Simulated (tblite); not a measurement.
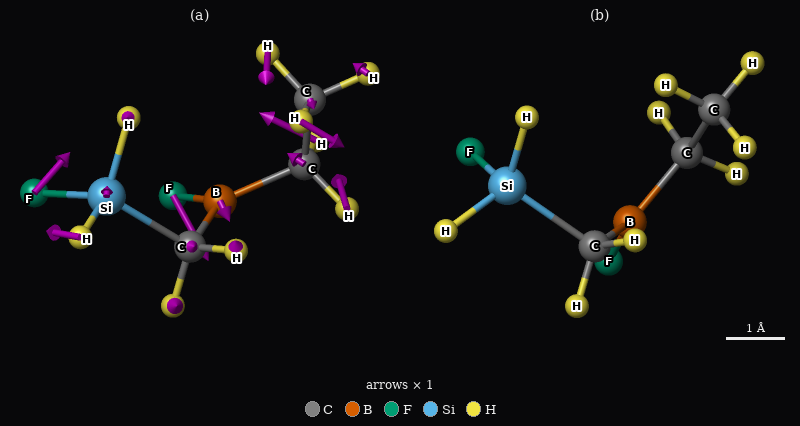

The structure of C3H9BF2Si before (left) and after (right) a relaxation, at one scale. The purple arrows give the displacements, at their true length.

The picture is a ball-and-stick view, seen from a free direction.

These are results of tblite, GFN2-xTB geometry optimisation, gas phase, not measurements. 

Summarise the run.

The energy falls by 47.9 kJ/mol in 139 geometry steps. An F atom moves most after the best rigid fit: 1.32 Å. By element the largest moves are F 1.32 Å, H 1.13 Å, B 0.42 Å, C 0.39 Å, Si 0.22 Å. Among the contacts that change: B–F 1.427 → 1.329 Å, F–Si 1.688 → 1.612 Å, C–Si 1.861 → 1.906 Å, C–H 1.123 → 1.095 Å. Among the angles between lasting bonds that change: F–Si–H 109.6° → 103.4°, C–B–C 120.0° → 126.0°, C–C–B 111.1° → 116.8°. Among other motions, groups turn about B–C by about 70°, C–Si by about 35°, B–C by about 30°. Cost: 1.4 s on 1 thread of Arm Neoverse N1, on a shared host.
